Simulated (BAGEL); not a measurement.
# HF/STO-3G (density fitting with qzvpp-jkfit) run of CH2AlF3 (AlH2(CF3))

Aim: the vertical ionisation energy of CH2AlF3 (AlH2(CF3)) at HF/STO-3G (density fitting with qzvpp-jkfit), from 2 runs. 

Program for the calculation: BAGEL 1.2.2.

5 further runs of the same task are left out: 3 that didn't finish, 2 set aside as unsound or not needed.

**1. The molecule**

The species is CH2AlF3 (7 atoms), meant as a singlet with charge 0. SMILES: `[H][Al]([H])[C](F)(F)F`. The shape comes from GFN1-xTB, which is rough for such elements, and wasn't checked as a minimum.

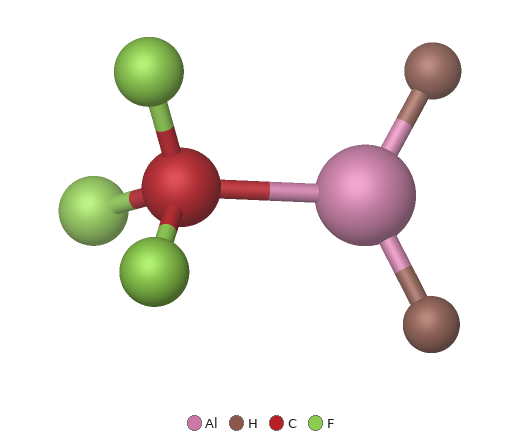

The structure, seen from a chosen angle (aluminium pink, hydrogen brown, carbon red, fluorine green).

**2. The energy at HF/STO-3G (density fitting with qzvpp-jkfit)**

job.json reads:

```json
{ "bagel": [

{
  "title": "molecule",
  "basis": "sto-3g",
  "df_basis": "qzvpp-jkfit",
  "angstrom": true,
  "geometry": [
    { "atom": "Al", "xyz": [       0.582820,       1.010270,      -0.017270 ] },
    { "atom": "H", "xyz": [       2.112350,       0.934920,       0.073090 ] },
    { "atom": "H", "xyz": [      -0.230140,       2.312230,       0.012760 ] },
    { "atom": "C", "xyz": [      -0.415430,      -0.707850,      -0.057220 ] },
    { "atom": "F", "xyz": [       0.248350,      -1.641110,       0.688970 ] },
    { "atom": "F", "xyz": [      -0.663110,      -1.319300,      -1.242600 ] },
    { "atom": "F", "xyz": [      -1.634830,      -0.589160,       0.542280 ] }
  ]
},

{ "title": "hf" },

{ "title": "print", "file": "orbitals.molden", "orbitals": true }

]}
```

On the command line:

```
$ BAGEL_NUM_THREADS=1 BAGEL job.json > job.out
```

The program printed:

```text
* using 1 threads per process

  ===============================================================
  ===============================================================

  *** Geometry ***

  { "atom" : "Al", "xyz" : [      1.101370,      1.909134,     -0.032636 ] },
  { "atom" : "H", "xyz" : [      3.991763,      1.766743,      0.138120 ] },
  { "atom" : "H", "xyz" : [     -0.434902,      4.369481,      0.024113 ] },
  { "atom" : "C", "xyz" : [     -0.785049,     -1.337643,     -0.108130 ] },
  { "atom" : "F", "xyz" : [      0.469313,     -3.101248,      1.301965 ] },
  { "atom" : "F", "xyz" : [     -1.253096,     -2.493116,     -2.348174 ] },
  { "atom" : "F", "xyz" : [     -3.089381,     -1.113351,      1.024761 ] },

  Number of auxiliary basis functions:      470

  Since a DF basis is specified, we compute 2- and 3-index integrals:
    o Being stored without compression. Storage requirement is 0.004 GB

  Number of basis functions:       31
  Number of electrons      :       48

    * METHOD: MOLECULE                             0.13

  *** RHF ***

  === Nuclear Repulsion ===
   228.0709557933

      * DIIS with orbital gradients will be used.

  === RHF iteration (sto-3g) ===
      0       -571.51189080          0.02536310           0.02
      1       -571.68591499          0.00737031           0.02
      2       -571.70049224          0.00144467           0.02
      3       -571.70191568          0.00020594           0.02
      4       -571.70194332          0.00004467           0.02
      5       -571.70194456          0.00000564           0.02
      6       -571.70194458          0.00000142           0.02
      7       -571.70194458          0.00000030           0.02
      8       -571.70194458          0.00000007           0.02
      9       -571.70194458          0.00000001           0.02
     10       -571.70194458          0.00000000           0.02
    * SCF iteration converged.

    * Permanent dipole moment:
           (   -0.499042,    -0.877376,     0.096142) a.u.

    * METHOD: HF                                   0.29

    * METHOD: PRINT                                0.00

  ===============================================================
```

Wall time 0.58 s (1 thread of Arm Neoverse V2, shared host); peak memory 0.082 GiB.

**3. The doublet cation, same level**

input.json reads:

```json
{ "bagel": [

{
  "title": "molecule",
  "basis": "sto-3g",
  "df_basis": "qzvpp-jkfit",
  "angstrom": true,
  "geometry": [
    { "atom": "Al", "xyz": [    0.582820,    1.010270,   -0.017270 ] },
    { "atom": "H", "xyz": [    2.112350,    0.934920,    0.073090 ] },
    { "atom": "H", "xyz": [   -0.230140,    2.312230,    0.012760 ] },
    { "atom": "C", "xyz": [   -0.415430,   -0.707850,   -0.057220 ] },
    { "atom": "F", "xyz": [    0.248350,   -1.641110,    0.688970 ] },
    { "atom": "F", "xyz": [   -0.663110,   -1.319300,   -1.242600 ] },
    { "atom": "F", "xyz": [   -1.634830,   -0.589160,    0.542280 ] }
  ]
},
{
  "title": "uhf",
  "charge": 1,
  "nopen": 1
},
{
  "title": "print",
  "file": "orbitals.molden",
  "orbitals": true
}

]}
```

On the command line:

```
$ BAGEL_NUM_THREADS=1 BAGEL input.json > input.out
```

The program printed:

```text
* using 1 threads per process

  ===============================================================
  ===============================================================

  *** Geometry ***

  { "atom" : "Al", "xyz" : [      1.101370,      1.909134,     -0.032636 ] },
  { "atom" : "H", "xyz" : [      3.991763,      1.766743,      0.138120 ] },
  { "atom" : "H", "xyz" : [     -0.434902,      4.369481,      0.024113 ] },
  { "atom" : "C", "xyz" : [     -0.785049,     -1.337643,     -0.108130 ] },
  { "atom" : "F", "xyz" : [      0.469313,     -3.101248,      1.301965 ] },
  { "atom" : "F", "xyz" : [     -1.253096,     -2.493116,     -2.348174 ] },
  { "atom" : "F", "xyz" : [     -3.089381,     -1.113351,      1.024761 ] },

  Number of auxiliary basis functions:      470

  Since a DF basis is specified, we compute 2- and 3-index integrals:
    o Being stored without compression. Storage requirement is 0.004 GB

  Number of basis functions:       31
  Number of electrons      :       48

    * METHOD: MOLECULE                             0.13

  *** Open-shell HF ***

  === Nuclear Repulsion ===
   228.0709557933

      * DIIS with orbital gradients will be used.

  === UHF iteration (sto-3g) ===
      0       -571.12290647          0.06196147           0.04
      1       -571.37377205          0.02767024           0.04
      2       -571.41239878          0.01008030           0.04
      3       -571.41918227          0.00143845           0.03
      4       -571.42000672          0.00038234           0.04
      5       -571.42012387          0.00017526           0.04
      6       -571.42015823          0.00010406           0.03
      7       -571.42016996          0.00004395           0.03
      8       -571.42017165          0.00002992           0.03
      9       -571.42017246          0.00002048           0.04
     10       -571.42017305          0.00000957           0.04
     11       -571.42017317          0.00000305           0.04
     12       -571.42017318          0.00000204           0.04
     13       -571.42017318          0.00000156           0.04
     14       -571.42017318          0.00000110           0.04
     15       -571.42017318          0.00000064           0.04
     16       -571.42017318          0.00000033           0.04
     17       -571.42017318          0.00000021           0.04
     18       -571.42017318          0.00000011           0.04
     19       -571.42017318          0.00000007           0.04
     20       -571.42017318          0.00000005           0.04
     21       -571.42017318          0.00000003           0.04
     22       -571.42017318          0.00000002           0.04
     23       -571.42017318          0.00000001           0.04
     24       -571.42017318          0.00000001           0.04
    * SCF iteration converged.

    * S^2 (UHF) is 0.7762

    * Permanent dipole moment:
           (   -0.659607,    -1.155291,     0.076287) a.u.

    * METHOD: UHF                                  0.97

    * METHOD: PRINT                                0.00

  ===============================================================
```

Run time: 1.3 s. Hardware: 1 thread of Arm Neoverse V2, shared host; peak memory 0.082 GiB.

**4. Outcome**

Level: HF/STO-3G (density fitting with qzvpp-jkfit).

| quantity | value |
| --- | --- |
| singlet CH2AlF3: total energy | -571.70194 Eh |
| singlet CH2AlF3: dipole moment | 2.58 D |
| singlet CH2AlF3: HOMO energy | -8.30 eV |
| singlet CH2AlF3: LUMO energy | 7.58 eV |
| singlet CH2AlF3: HOMO–LUMO gap | 15.88 eV |
| doublet cation: total energy | -571.42017 Eh |
| doublet cation: ⟨S²⟩ | 0.776 |
| vertical ionisation energy (to the doublet cation) | 7.667 eV |

Removing an electron at fixed nuclei costs 7.67 eV (177 kcal/mol). −ε(HOMO) before ionisation, 8.30 eV, is 0.63 eV above this ionisation energy. In a minimal basis such a difference can be off by several eV, whatever the method.
